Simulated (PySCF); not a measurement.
# H₅NO₂Si: NMR shifts at several levels of theory, part 2 of 2

PySCF 2.14.0. Atoms count from 0. Earlier steps stand in the parts before.

### Step 9. NMR shieldings: KT2/pcSseg-2

The job: settings as JSON, then the geometry in Å.

```
{"job": {"kind": "nmr", "xc": "KT2", "basis": "pcSseg-2", "pop": false}, "charge": 0, "multiplicity": 1}
N      1.214614     0.034116    -0.362824
Si    -0.276727    -0.096365     0.497918
O     -1.020185     1.382302     0.375921
O     -1.099825    -1.376527    -0.162973
H      1.815890     0.833170    -0.191624
H      1.771924    -0.797802    -0.526682
H     -0.253487    -0.383978     1.948986
H     -0.982116     1.791449    -0.493967
H     -1.119707    -1.406303    -1.124322
```

Method: GIAO KT2/pcSseg-2 NMR shielding, non-relativistic, gas phase.

What it wrote:

```text
coarse grid: 7960 points
cycle   1  E = -503.1675157867  dE =  5.088e-01  |g| = 1.249e+00  |ddm| = 2.116e+00
cycle   2  E = -502.1599341767  dE =  1.008e+00  |g| = 2.496e+00  |ddm| = 2.675e+00
cycle   3  E = -503.4449789057  dE = -1.285e+00  |g| = 2.246e-01  |ddm| = 2.199e+00
cycle   4  E = -503.4493013879  dE = -4.322e-03  |g| = 1.875e-01  |ddm| = 2.658e-01
cycle   5  E = -503.4566549061  dE = -7.354e-03  |g| = 1.915e-02  |ddm| = 1.137e-01
cycle   6  E = -503.4567441419  dE = -8.924e-05  |g| = 5.797e-03  |ddm| = 2.738e-02
cycle   7  E = -503.4567518825  dE = -7.741e-06  |g| = 1.531e-03  |ddm| = 7.251e-03
final grid: 72200 points
cycle   8  E = -503.4792820552  dE = -2.983e-04  |g| = 1.345e-02  |ddm| = 4.340e-02
cycle   9  E = -503.4792585455  dE =  2.351e-05  |g| = 1.550e-02  |ddm| = 1.518e-02
cycle  10  E = -503.4792971436  dE = -3.860e-05  |g| = 4.449e-03  |ddm| = 1.110e-02
cycle  11  E = -503.4793008186  dE = -3.675e-06  |g| = 5.580e-04  |ddm| = 2.675e-03
cycle  12  E = -503.4793008863  dE = -6.769e-08  |g| = 1.638e-04  |ddm| = 6.052e-04
cycle  13  E = -503.4793008899  dE = -3.529e-09  |g| = 1.081e-04  |ddm| = 1.528e-04
cycle  14  E = -503.4793008921  dE = -2.276e-09  |g| = 6.949e-06  |ddm| = 6.571e-05
cycle  15  E = -503.4793008922  dE = -7.844e-12  |g| = 2.796e-06  |ddm| = 6.537e-06
converged SCF energy = -503.4793008922

GIAO shielding tensors (ppm)
atom      isotropic    diamagn.    paramagn.     s11        s22        s33       span
  0 N      223.339     318.365     -95.026    198.927    210.886    260.203     61.276
  1 Si     387.689     878.291    -490.602    367.089    392.527    403.450     36.361
  2 O      249.487     385.087    -135.600    213.968    235.435    299.059     85.091
  3 O      249.884     384.967    -135.083    214.074    236.622    298.956     84.883
  4 H       30.464      32.086      -1.622     24.491     26.407     40.494     16.003
  5 H       30.433      32.030      -1.597     24.463     26.325     40.511     16.049
  6 H       26.190      28.353      -2.163     23.346     23.385     31.839      8.494
  7 H       29.907      32.293      -2.387     23.579     25.322     40.819     17.241
  8 H       29.906      32.251      -2.345     23.573     25.221     40.923     17.350
```

Wall time 20 s (1 thread of Arm Neoverse V2, shared host); peak memory 0.68 GiB.

Key values: δ N0 36.8, Si1 -36.7, O2 74.7, H6 4.99, H7 1.27 ppm (means over like atoms).

### Step 10. NMR shieldings: KT3/pcSseg-2

Settings changed since step 9:

```diff
@@ -1,2 +1,2 @@
-{"job": {"kind": "nmr", "xc": "KT2", "basis": "pcSseg-2", "pop": false}, "charge": 0, "multiplicity": 1}
+{"job": {"kind": "nmr", "xc": "KT3", "basis": "pcSseg-2", "pop": false}, "charge": 0, "multiplicity": 1}
 N      1.214614     0.034116    -0.362824
```

Method: GIAO KT3/pcSseg-2 NMR shielding, non-relativistic, gas phase.

What it wrote:

```text
coarse grid: 7960 points
cycle   1  E = -502.6976293828  dE =  4.953e-01  |g| = 1.260e+00  |ddm| = 2.131e+00
cycle   2  E = -501.6653743566  dE =  1.032e+00  |g| = 2.508e+00  |ddm| = 2.752e+00
cycle   3  E = -502.9819736899  dE = -1.317e+00  |g| = 2.159e-01  |ddm| = 2.274e+00
cycle   4  E = -502.9849405817  dE = -2.967e-03  |g| = 1.929e-01  |ddm| = 2.655e-01
cycle   5  E = -502.9927539265  dE = -7.813e-03  |g| = 1.747e-02  |ddm| = 1.177e-01
cycle   6  E = -502.9928359475  dE = -8.202e-05  |g| = 4.919e-03  |ddm| = 2.652e-02
cycle   7  E = -502.9928416373  dE = -5.690e-06  |g| = 1.116e-03  |ddm| = 6.621e-03
final grid: 72200 points
cycle   8  E = -503.0115500580  dE = -3.065e-04  |g| = 1.659e-02  |ddm| = 4.169e-02
cycle   9  E = -503.0114800804  dE =  6.998e-05  |g| = 2.448e-02  |ddm| = 1.937e-02
cycle  10  E = -503.0115783260  dE = -9.825e-05  |g| = 4.872e-03  |ddm| = 1.474e-02
cycle  11  E = -503.0115821236  dE = -3.798e-06  |g| = 9.922e-04  |ddm| = 3.104e-03
cycle  12  E = -503.0115823263  dE = -2.027e-07  |g| = 2.780e-04  |ddm| = 8.035e-04
cycle  13  E = -503.0115823411  dE = -1.482e-08  |g| = 8.653e-05  |ddm| = 2.447e-04
cycle  14  E = -503.0115823430  dE = -1.845e-09  |g| = 7.152e-06  |ddm| = 7.829e-05
cycle  15  E = -503.0115823430  dE = -6.025e-12  |g| = 3.103e-06  |ddm| = 6.988e-06
converged SCF energy = -503.0115823430

GIAO shielding tensors (ppm)
atom      isotropic    diamagn.    paramagn.     s11        s22        s33       span
  0 N      225.452     318.111     -92.659    199.971    216.064    260.320     60.349
  1 Si     398.585     877.813    -479.229    379.516    402.252    413.986     34.470
  2 O      255.728     385.652    -129.924    223.461    240.032    303.692     80.231
  3 O      256.078     385.506    -129.428    223.454    241.158    303.622     80.168
  4 H       30.702      32.154      -1.452     24.661     26.767     40.678     16.017
  5 H       30.671      32.100      -1.429     24.635     26.685     40.694     16.059
  6 H       26.615      28.803      -2.188     23.781     23.820     32.243      8.462
  7 H       30.160      32.579      -2.419     23.726     25.584     41.170     17.444
  8 H       30.160      32.535      -2.375     23.725     25.484     41.271     17.546
```

Run time: 20 s. Hardware: 1 thread of Arm Neoverse V2, shared host; peak memory 0.68 GiB.

Key values: δ N0 33.3, Si1 -40.3, O2 67.9, H6 4.74, H7 1.19 ppm (means over like atoms).

### Step 11. Nuclear shieldings: B97-D/pcSseg-2

Settings changed since step 10:

```diff
@@ -1,2 +1,2 @@
-{"job": {"kind": "nmr", "xc": "KT3", "basis": "pcSseg-2", "pop": false}, "charge": 0, "multiplicity": 1}
+{"job": {"kind": "nmr", "xc": "B97-D", "basis": "pcSseg-2", "pop": false}, "charge": 0, "multiplicity": 1}
 N      1.214614     0.034116    -0.362824
```

With the program's defaults for keys left out, this is: GIAO B97-D/pcSseg-2 NMR shielding, non-relativistic, gas phase.

What it wrote:

```text
coarse grid: 7960 points
cycle   1  E = -497.5248873888  dE =  4.862e-01  |g| = 1.269e+00  |ddm| = 2.165e+00
cycle   2  E = -496.5412668715  dE =  9.836e-01  |g| = 2.513e+00  |ddm| = 2.605e+00
cycle   3  E = -497.8052896885  dE = -1.264e+00  |g| = 2.093e-01  |ddm| = 2.138e+00
cycle   4  E = -497.8086117414  dE = -3.322e-03  |g| = 1.787e-01  |ddm| = 2.339e-01
cycle   5  E = -497.8150476413  dE = -6.436e-03  |g| = 1.818e-02  |ddm| = 1.031e-01
cycle   6  E = -497.8151307704  dE = -8.313e-05  |g| = 4.819e-03  |ddm| = 2.550e-02
cycle   7  E = -497.8151359816  dE = -5.211e-06  |g| = 1.255e-03  |ddm| = 6.044e-03
final grid: 72200 points
cycle   8  E = -497.8158117750  dE = -1.013e-04  |g| = 8.996e-03  |ddm| = 2.767e-02
cycle   9  E = -497.8157863578  dE =  2.542e-05  |g| = 1.363e-02  |ddm| = 1.194e-02
cycle  10  E = -497.8158200624  dE = -3.370e-05  |g| = 3.113e-03  |ddm| = 9.323e-03
cycle  11  E = -497.8158217030  dE = -1.641e-06  |g| = 3.359e-04  |ddm| = 1.707e-03
cycle  12  E = -497.8158217227  dE = -1.962e-08  |g| = 1.431e-04  |ddm| = 3.084e-04
cycle  13  E = -497.8158217260  dE = -3.384e-09  |g| = 4.404e-05  |ddm| = 9.702e-05
cycle  14  E = -497.8158217265  dE = -4.204e-10  |g| = 6.186e-06  |ddm| = 3.559e-05
converged SCF energy = -497.8158217265

GIAO shielding tensors (ppm)
atom      isotropic    diamagn.    paramagn.     s11        s22        s33       span
  0 N      224.696     318.443     -93.747    198.827    215.709    259.552     60.724
  1 Si     382.930     876.256    -493.327    365.135    384.259    399.395     34.260
  2 O      256.780     385.890    -129.109    224.526    240.985    304.831     80.304
  3 O      257.140     385.734    -128.594    224.521    242.126    304.774     80.253
  4 H       30.762      32.178      -1.416     24.750     26.886     40.651     15.901
  5 H       30.732      32.123      -1.391     24.723     26.806     40.667     15.944
  6 H       26.631      28.817      -2.186     23.791     23.869     32.233      8.441
  7 H       30.145      32.545      -2.399     23.689     25.601     41.146     17.457
  8 H       30.147      32.503      -2.356     23.689     25.504     41.247     17.558
```

It took 19 s on 1 thread of Arm Neoverse V2, shared host; peak memory 0.68 GiB.

Key values: δ N0 33.2, Si1 -46.4, O2 68.2, H6 4.77, H7 1.25 ppm (means over like atoms).

### Step 12. Shielding tensors: B3LYP/pcSseg-2

Settings changed since step 11:

```diff
@@ -1,2 +1,2 @@
-{"job": {"kind": "nmr", "xc": "B97-D", "basis": "pcSseg-2", "pop": false}, "charge": 0, "multiplicity": 1}
+{"job": {"kind": "nmr", "xc": "B3LYP", "basis": "pcSseg-2", "pop": false}, "charge": 0, "multiplicity": 1}
 N      1.214614     0.034116    -0.362824
```

Method: GIAO B3LYP/pcSseg-2 NMR shielding, non-relativistic, gas phase.

What it wrote:

```text
coarse grid: 7960 points
cycle   1  E = -497.7551999719  dE =  4.289e-01  |g| = 1.142e+00  |ddm| = 2.133e+00
cycle   2  E = -497.3393133835  dE =  4.159e-01  |g| = 1.867e+00  |ddm| = 1.733e+00
cycle   3  E = -497.9807257893  dE = -6.414e-01  |g| = 1.252e-01  |ddm| = 1.232e+00
cycle   4  E = -497.9824111167  dE = -1.685e-03  |g| = 8.373e-02  |ddm| = 1.013e-01
cycle   5  E = -497.9837906898  dE = -1.380e-03  |g| = 9.669e-03  |ddm| = 4.749e-02
cycle   6  E = -497.9838083153  dE = -1.763e-05  |g| = 1.365e-03  |ddm| = 8.650e-03
cycle   7  E = -497.9838086874  dE = -3.720e-07  |g| = 3.894e-04  |ddm| = 1.489e-03
final grid: 72200 points
cycle   8  E = -497.9808024084  dE = -4.871e-05  |g| = 4.748e-03  |ddm| = 1.676e-02
cycle   9  E = -497.9807980611  dE =  4.347e-06  |g| = 6.547e-03  |ddm| = 6.223e-03
cycle  10  E = -497.9808065793  dE = -8.518e-06  |g| = 6.233e-04  |ddm| = 3.676e-03
cycle  11  E = -497.9808066414  dE = -6.210e-08  |g| = 2.235e-04  |ddm| = 5.254e-04
cycle  12  E = -497.9808066494  dE = -7.995e-09  |g| = 9.333e-05  |ddm| = 1.665e-04
cycle  13  E = -497.9808066507  dE = -1.366e-09  |g| = 1.716e-05  |ddm| = 5.129e-05
cycle  14  E = -497.9808066508  dE = -5.366e-11  |g| = 2.219e-06  |ddm| = 1.212e-05
converged SCF energy = -497.9808066508

GIAO shielding tensors (ppm)
atom      isotropic    diamagn.    paramagn.     s11        s22        s33       span
  0 N      224.566     317.736     -93.171    198.900    214.986    259.811     60.911
  1 Si     371.278     874.696    -503.418    356.425    369.634    387.775     31.350
  2 O      256.453     385.927    -129.475    222.835    240.202    306.321     83.487
  3 O      256.823     385.770    -128.947    222.851    241.356    306.262     83.410
  4 H       30.703      32.163      -1.460     24.594     26.776     40.738     16.144
  5 H       30.670      32.108      -1.438     24.565     26.695     40.751     16.186
  6 H       26.683      28.643      -1.960     23.789     23.925     32.335      8.546
  7 H       30.041      32.456      -2.415     23.466     25.418     41.239     17.773
  8 H       30.042      32.416      -2.374     23.466     25.322     41.338     17.872
```

Wall time 15 s (1 thread of Arm Neoverse V2, shared host); peak memory 0.95 GiB.

Key values: δ N0 34.0, Si1 -46.7, O2 69.2, H6 4.71, H7 1.35 ppm (means over like atoms).

### Step 13. Run by run: NMR shifts

Shifts (ppm), means over like atoms, with basis size and wall time:

| run | H6 | H7 | H4 | N0 | Si1 | O2 | functions | time |
| --- | --- | --- | --- | --- | --- | --- | --- | --- |
| HF/pcSseg-2 | 4.23 | 1.71 | 0.85 | 20.7 | -46.1 | 46.5 | 221 | 7.6 s |
| LDA/pcSseg-2 | 5.22 | 1.53 | 0.79 | 45.2 | -36.6 | 88.4 | 221 | 16 s |
| PBE/pcSseg-2 | 4.98 | 1.26 | 0.68 | 38.6 | -40.0 | 77.4 | 221 | 19 s |
| BLYP/pcSseg-2 | 4.87 | 1.23 | 0.67 | 38.1 | -48.8 | 75.9 | 221 | 19 s |
| BP86/pcSseg-2 | 4.97 | 1.26 | 0.68 | 37.0 | -41.5 | 75.3 | 221 | 19 s |
| OPBE/pcSseg-2 | 4.84 | 1.24 | 0.63 | 33.7 | -34.2 | 69.5 | 221 | 19 s |
| KT2/pcSseg-2 | 4.99 | 1.27 | 0.73 | 36.8 | -36.7 | 74.7 | 221 | 20 s |
| KT3/pcSseg-2 | 4.74 | 1.19 | 0.67 | 33.3 | -40.3 | 67.9 | 221 | 20 s |
| B97-D/pcSseg-2 | 4.77 | 1.25 | 0.65 | 33.2 | -46.4 | 68.2 | 221 | 19 s |
| B3LYP/pcSseg-2 | 4.71 | 1.35 | 0.70 | 34.0 | -46.7 | 69.2 | 221 | 15 s |

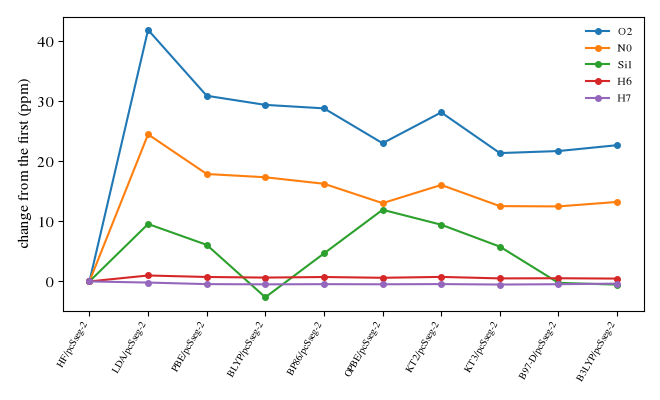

How five of the tabulated atoms move from run to run.

### Step 14. Results

This closing draws on all 2 parts.

```
                                                             quantity                 value
                                                          point group                    Cs
                                 rotational constants (main isotopes)  6.85, 6.23, 3.81 GHz
 1H shifts against TMS (HF/pcSseg-2, means over atoms taken as alike)  4.23, 1.71, 0.85 ppm
                                 15N shifts against NH3 (HF/pcSseg-2)              20.7 ppm
                                29Si shifts against TMS (HF/pcSseg-2)             -46.1 ppm
17O shifts against H2O (HF/pcSseg-2, means over atoms taken as alike)              46.5 ppm
                       range of the shift of O2 (with its like atoms)      46.5 to 88.4 ppm
```

In words: Single values in the summary come from the first sound run of each kind (HF/pcSseg-2), which need not be the best level. The start of the PBE0/def2-SVP relaxation was shaken at random by about 0.01 Å, so part of the energy gained, and of the first lengths quoted, undoes that. Relaxing lowered the energy by 0.269 eV in 15 steps; the close pair that moved most is Si1–O3, from 1.596 to 1.659 Å. No frequency check was run at this level, so the end point may be a saddle. At HF/pcSseg-2: Shielding is most anisotropic at O2, O3 (span 72 ppm, paramagnetic term -107 ppm). Across the 10 runs the shift of O2 (with its like atoms) moves most, between 46.5 (HF/pcSseg-2) and 88.4 ppm (LDA/pcSseg-2).
